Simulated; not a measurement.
**TiC+ (doublet): inputs that go wrong**

3 inputs are run for TiC+ (doublet) as typed; the log has to tell whether the result can be used and what must change.

Method: the settings change from run to run; program: unnamed code, Gaussian basis.

17 further runs of the same task are left out: 7 for a known fault of the program, 2 that didn't finish, 8 set aside as unsound or not needed.

**1. What is computed**

The geometry is a PBE0/def2-TZVP stationary point (not a proven minimum) of the parent state, kept for this charge and spin.

2 atoms, charge 1, spin multiplicity 2.

Atoms are counted from 1 here; the program's logs count them from 0.

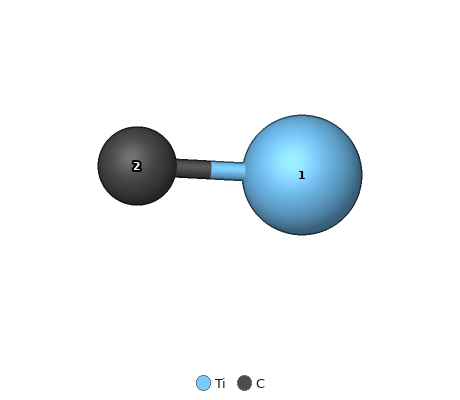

The structure; titanium blue, carbon dark grey; atoms are numbered from 1 in the order of the file.

Geometry (Å):

```
Ti    0.0000    0.0000    0.0000
C     0.0000    0.0000    1.7716
```

**2. Attempt 1**

Input file in.yaml:

```yaml
crystal:
  periodic: [false, false, false]
  atoms:
    - {symbol: Ti, position_ang: [0.000000, 0.000000, 0.000000]}
    - {symbol: C, position_ang: [0.000000, 0.000000, 1.771600]}
basis:
  gaussian: {orbitals: def2-SVP}
total_charge: 1
magnetization: {spin_polarized: false, initial_magnetization: 1}
correlation: {method: sc_nevpt2, electrons: outside_noble_gas, active_space: {window: {electrons: 3, orbitals: 3}, states: [{multiplicity: 2, weights: [1, 1]}], root: 5}}
accuracy: high
```

Started as:

```
dft run in.yaml --threads 1 --pin off --events-out ev --progress --plain --max-ram 2393MiB
```

The log of the run:

```text
Error: the active space averages no state 5, counted from zero
```

It took 0.03 s on 1 thread of Arm Neoverse V2, shared host.

What is wrong: The run was refused. The root asked for lies beyond the states averaged. Fix: average more states or name a lower root.

**3. Attempt 2**

Input file in.yaml:

```yaml
crystal:
  periodic: [false, false, false]
  atoms:
    - {symbol: Ti, position_ang: [0.000000, 0.000000, 0.000000]}
    - {symbol: C, position_ang: [0.000000, 0.000000, 1.771600]}
basis:
  gaussian: {orbitals: 6-31G}
total_charge: 1
magnetization: {spin_polarized: true, initial_magnetization: 2}
hamiltonian: {xc: hf}
accuracy: high
output: {forces: true, orbitals: {seedname: orbitals}}
```

Same command.

The log of the run:

```text
Error: a molecule whose nuclei and cores have a total charge of 28 cannot have a net charge of 1 together with 2 unpaired electrons
```

Wall time 0.03 s (1 thread of Arm Neoverse V2, shared host).

What is wrong: The run was refused. The number of unpaired electrons doesn't fit the electron count. Cure: make charge and initial_magnetization agree.

**4. Attempt 3**

Input file in.yaml:

```yaml
crystal:
  periodic: [false, false, false]
  atoms:
    - {symbol: Ti, position_ang: [0.000000, 0.000000, 0.000000]}
    - {symbol: C, position_ang: [0.000000, 0.000000, 1.771600]}
basis:
  gaussian: {orbitals: def2-SVP}
total_charge: 1
magnetization: {spin_polarized: false, initial_magnetization: 2}
correlation: {method: mp2, electrons: all}
```

Launched as before.

The log of the run:

```text
Error: a molecule whose nuclei and cores have a total charge of 28 cannot have a net charge of 1 together with 2 unpaired electrons
```

Wall time 0.03 s (1 thread of Arm Neoverse V2, shared host).

**Diagnosis.** The run was refused. The number of unpaired electrons doesn't fit the electron count. To mend it, make charge and initial_magnetization agree.

**5. How the runs ended**

| attempt | level | ended | cause | time |
| --- | --- | --- | --- | --- |
| 1 | NEVPT2(3,3)/def2-SVP | refused | the root asked for lies beyond the states averaged | 0.03 s |
| 2 | HF/6-31G | refused | the number of unpaired electrons doesn't fit the electron count | 0.03 s |
| 3 | MP2 on ROHF/def2-SVP | refused | the number of unpaired electrons doesn't fit the electron count | 0.03 s |

3 refused.
